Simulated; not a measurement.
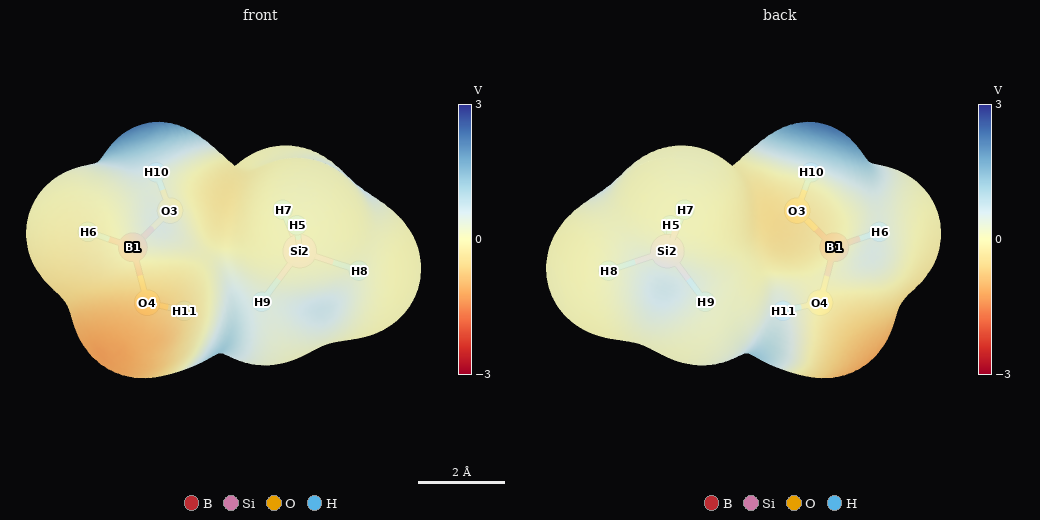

Figure 1: BH3O2···SiH4. The electrostatic potential painted on the density surface at 0.001 e/bohr³, seen from the front and from behind; the colour scale runs from red (negative) to blue (positive).

The product side of a reaction path; geometry: PBE0-D4/def2-TZVP.

These are results of RKS PBE0-D4/def2-TZVPP, not measurements.

Input

```
crystal:
  periodic: [false, false, false]
  atoms:
    - {symbol: B, position_ang: [-1.842173, 0.910401, 0.107824]}
    - {symbol: Si, position_ang: [1.830396, -0.909944, -0.036332]}
    - {symbol: O, position_ang: [-0.665921, 1.104380, -0.559924]}
    - {symbol: O, position_ang: [-2.034189, -0.240375, 0.789588]}
    - {symbol: H, position_ang: [1.901237, 0.212720, 0.928599]}
    - {symbol: H, position_ang: [-2.713112, 1.732692, 0.108517]}
    - {symbol: H, position_ang: [1.904007, -0.414739, -1.430683]}
    - {symbol: H, position_ang: [2.956862, -1.846147, 0.216353]}
    - {symbol: H, position_ang: [0.561456, -1.662309, 0.161550]}
    - {symbol: H, position_ang: [-0.620491, 1.948714, -1.011110]}
    - {symbol: H, position_ang: [-1.278071, -0.835192, 0.725619]}
basis:
  gaussian: {orbitals: def2-TZVPP}
hamiltonian: {xc: pbe0, dispersion: d4}
output: {orbitals: {seedname: orbitals}}
```

Run with:

```sh
dft run in.yaml --threads 4 --pin off --events-out ev --progress --plain --max-ram 9574MiB
```

Where is the surface potential most negative and most positive?

The most negative region (about −1.2 V) lies over O4, the most positive (about +2.2 V) over H10. O4 is a likely acceptor of a hydrogen bond.

Timing: a run of the PBE0-D4/def2-TZVPP calculation behind this (11 atoms in its input) needed 1.8 s (wall time) on 4 threads of Arm Neoverse V2. The host was shared with other jobs. The program was a development build.
